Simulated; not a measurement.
# SnS2 monolayer (2H): optical mode 2 E' against strain, fitted and tested on a withheld row

System: SnS2 monolayer (2H), 1 Sn and 2 S in the cell. From the study “SnS2 monolayer (2H) under biaxial strain in the plane of the sheet”.

Method: DFT PBE, scalar-relativistic, plane waves, PAW; PAW set soft_1. Settings shared by all rows: cutoff 420 eV. These are harmonic frequencies at zero temperature: anharmonic shifts, linewidths and thermal expansion are left out. Spin-orbit coupling is left out, which can matter for the heavy elements here. The starting cell was built on a prototype and not taken from a measurement. Only the zone centre was solved, so an instability at another wavevector cannot show here. In a sheet the LO-TO splitting vanishes at the zone centre, so no such term is missing here.

Optical modes are counted from below at rest and tracked from member to member by their patterns, and modes that stay within 0.3 cm⁻¹ of each other stand once; labels, where given, are those at rest; imaginary frequencies occur in the series; the cell is clamped and the atoms are relaxed.

Results; the value marked ? is withheld:

```
strain (%)  optical mode 2 E' (cm⁻¹)
        -3                    199.89
        -2                    195.02
        -1                         ?
         0                    184.60
         1                    179.09
         2                    173.40
         3                    167.53
         4                    161.51
         5                    155.34
```

Q: Choose a law, fit it, and give the withheld optical mode 2 E' (strain = -1 %).

**Law.** A mode that keeps its pattern shifts smoothly with strain, linearly at first; a cubic holds the slope and its change. In symbols, ω = c0 + c1 x + c2 x² + c3 x³, x in %, with optical mode 2 E' in cm⁻¹.

**Fit.** Least squares on 8 rows gives c0 = 184.602, c1 = -5.4137, c2 = -0.098969 and c3 = 0.0022505.

```
strain (%)  computed      fit  computed − fit
        -3    199.89  199.892          -0.002
        -2    195.02  195.016           0.004
         0    184.60  184.602          -0.002
         1    179.09  179.092          -0.002
         2    173.40  173.397           0.003
         3    167.53  167.531          -0.001
         4    161.51  161.508           0.002
         5    155.34  155.341          -0.001
```

At zero strain the mode shifts by -5.41 cm⁻¹, or -2.93 %, for each percent of strain.

**Prediction.** At strain = -1 % the law predicts 189.914 cm⁻¹. The computed value is 189.92 cm⁻¹, within one unit of its last digit of the prediction. The row lies between fitted rows, so this is an interpolation. The miss is of the size of the rounding of the printed values.

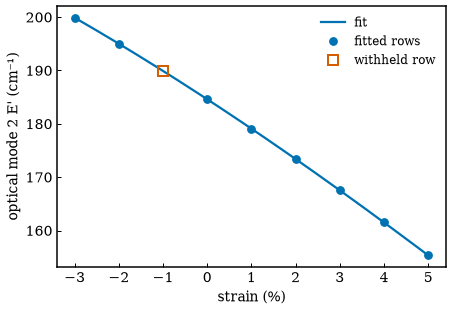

The rows, the fitted law and the withheld row.

Wall times in the study that this comes from, which may hold more runs than are used here (PBE, SnS2, 3 atoms, cutoff 420 eV), all on 4 threads of Arm Neoverse V1, shared host:

| run | k-mesh | runs | wall time |
| --- | --- | --- | --- |
| cell relaxation | 6×6×1 | 1 | 11 s |
| cell relaxation | 9×9×1 | 2 | 12 to 15 s each |
| DFPT phonons | 9×9×1 | 9 | 24 to 30 s each |
| relaxation of atoms | 9×9×1 | 8 | 8.4 to 9.8 s each |

[Logs are printed without paths, hosts, clocks, repeated set-up lines and the standing remarks that a program may print on its own settings, such as how far it seeks lower states.]

[Hosts, paths, dates, database ids (printed as entryN), source tags and the programs' standing remarks are cut or masked in the printed files.]
